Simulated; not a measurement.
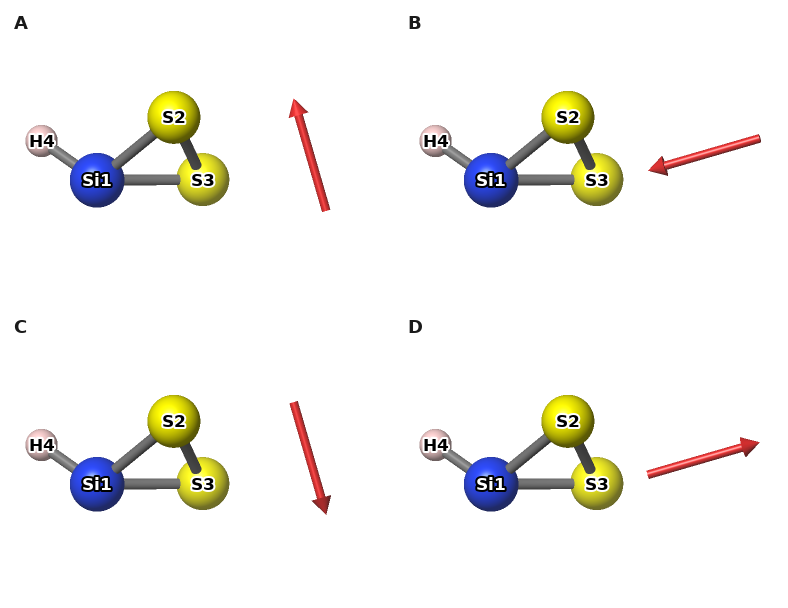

The same molecule four times, each with an arrow. Charge 0, doublet. The computed structure is the end point of a PBE0-D4/def2-TZVP optimisation. No frequency run is at hand to confirm it as a minimum. Method: UKS PBE0-D4/def2-TZVP.

Which arrow points along the dipole moment, from the negative to the positive end?

B. The dipole moment is 1.83 D; it points from the side of S2, S3 to the side of H4 (the outermost atoms at the two ends).

The PBE0-D4/def2-TZVP relaxation behind this (4 atoms in its input) took 19 s of wall time on 2 threads of Arm Neoverse V1. The host was shared, and the program was a development build.
